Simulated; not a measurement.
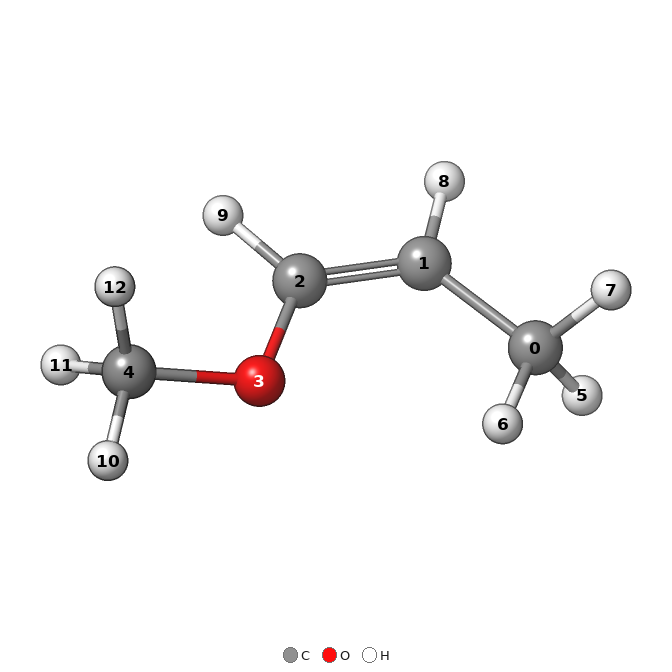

The structure as it stands in the input. Atoms are numbered from 0, in the order of the input.

The calculation was set up as follows.

```yaml
crystal:
  periodic: [false, false, false]
  atoms:
    - {symbol: C, position_ang: [-0.871601, -1.653489, 1.014450]}
    - {symbol: C, position_ang: [0.323139, -0.767634, 1.097934]}
    - {symbol: C, position_ang: [0.625973, 0.192907, 0.232022]}
    - {symbol: O, position_ang: [-0.128680, 0.461746, -0.860786]}
    - {symbol: C, position_ang: [0.214290, 1.645756, -1.539377]}
    - {symbol: H, position_ang: [-0.580162, -2.702155, 0.895798]}
    - {symbol: H, position_ang: [-1.506202, -1.382049, 0.170818]}
    - {symbol: H, position_ang: [-1.471600, -1.594148, 1.927850]}
    - {symbol: H, position_ang: [1.016645, -0.909534, 1.919430]}
    - {symbol: H, position_ang: [1.516034, 0.807803, 0.349351]}
    - {symbol: H, position_ang: [-0.421825, 1.704036, -2.421586]}
    - {symbol: H, position_ang: [1.263653, 1.632987, -1.856896]}
    - {symbol: H, position_ang: [0.040936, 2.529175, -0.914308]}
basis:
  gaussian: {orbitals: "6-31G*"}
magnetization: {spin_polarized: true, initial_magnetization: 0}
hamiltonian: {xc: {name: PBE}, dispersion: d4}
md: {timestep: 1 fs, n_steps: 20, ensemble: nve, temperature: 1500, initial_velocities: maxwell_boltzmann, seed: 293}
```

Command:

```sh
dft run in.yaml --threads 4 --pin off --events-out ev --progress --plain --max-ram 10444MiB
```

Result (its end):

```
mean field -6315.03519879 eV, -232.0732630709 hartree, gradient 2.2e-5 eV, S^2 0.000000; 1 other end points of the search recorded, 0 dependent functions left out
the calculation of the forces begins
reference -6315.03522292 eV, -232.0732639579 hartree; 20, 20 occupied and 71, 71 virtual orbitals, 1155 factors
md step    20: t =    20.00 fs  T =   614.6 K  F+E_penalty+E_count = -6315.24392783 eV  E_kin = 0.873805 eV  conserved = -6314.37012253 eV  (34 SCF iters, 5 dispersion substeps)
Total energy: -6315.24395197 eV, -232.0809346088 hartree
Atom 0 at    -0.875276    -1.595163     0.971929 Å, force    -0.276406    -1.565342    -1.175253 eV/Å
Atom 1 at     0.338790    -0.704977     1.193142 Å, force     0.048948    -2.867721     0.928354 eV/Å
Atom 2 at     0.769330     0.113874     0.199860 Å, force    -0.224917     0.283650     0.405908 eV/Å
Atom 3 at    -0.200693     0.475901    -0.855308 Å, force     1.918129    -1.728770     1.969362 eV/Å
Atom 4 at     0.136744     1.639897    -1.531188 Å, force     0.359706     1.251634     0.114319 eV/Å
Atom 5 at    -0.547455    -2.772329     0.947568 Å, force    -0.528676     2.535277     0.083770 eV/Å
Atom 6 at    -1.199937    -1.327255    -0.069316 Å, force    -0.478473    -0.558464     0.698962 eV/Å
Atom 7 at    -1.753768    -1.563639     1.674774 Å, force     0.666068     0.309509    -0.262845 eV/Å
Atom 8 at     0.931546    -1.285121     2.029621 Å, force     0.012550     2.129192    -1.523599 eV/Å
Atom 9 at     1.871209     0.469815     0.279226 Å, force    -1.854600     0.210172    -0.933358 eV/Å
Atom 10 at    -0.165730     1.678569    -2.573157 Å, force    -0.997808    -0.504008    -0.450707 eV/Å
Atom 11 at     1.206098     1.702895    -1.647584 Å, force     1.132839     0.456743     0.315405 eV/Å
Atom 12 at    -0.268358     2.528472    -0.999760 Å, force     0.222640     0.048130    -0.170318 eV/Å
Dipole moment:     0.221814     0.150521    -0.089596 e Å
```

Self-consistency was reached.

Cost: the run behind this (13 atoms in its input) needed 11 s of wall time on 4 threads of AMD EPYC 9R45. The host was shared, so the time is rough. The program was a development build.
